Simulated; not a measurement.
```sh
dft run in.yaml --threads 2 --pin off --events-out ev --progress --plain --max-ram 4352MiB
```

```yaml
crystal:
  periodic: [false, false, false]
  atoms:
    - {symbol: N, position_ang: [0.726509, -2.415109, 1.114737]}
    - {symbol: C, position_ang: [0.664114, -1.331717, 0.731063]}
    - {symbol: C, position_ang: [0.536289, 0.017077, 0.239307]}
    - {symbol: Si, position_ang: [-1.214641, 0.491554, -0.422253]}
    - {symbol: H, position_ang: [0.797080, 0.736252, 1.026609]}
    - {symbol: H, position_ang: [-0.728275, 1.900758, -0.758665]}
    - {symbol: H, position_ang: [1.254678, 0.197249, -0.570945]}
basis:
  gaussian: {orbitals: def2-TZVPP}
correlation: {method: ccsd_t}
```

Work out the structure from the coordinates.

Formula C₂H₃NSi. The point group is Cs. Coordination: 1 C linear; 1 C tetrahedral; 1 Si bent.

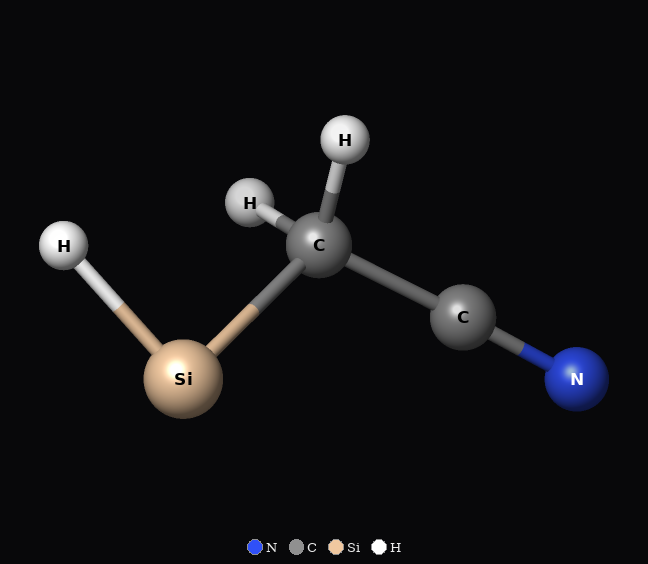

The CCSD(T)/def2-TZVPP run behind this (7 atoms in its input) took 38 s (wall time) on 2 threads of Arm Neoverse V1. The host was shared, so the time is rough. The program was a development build.
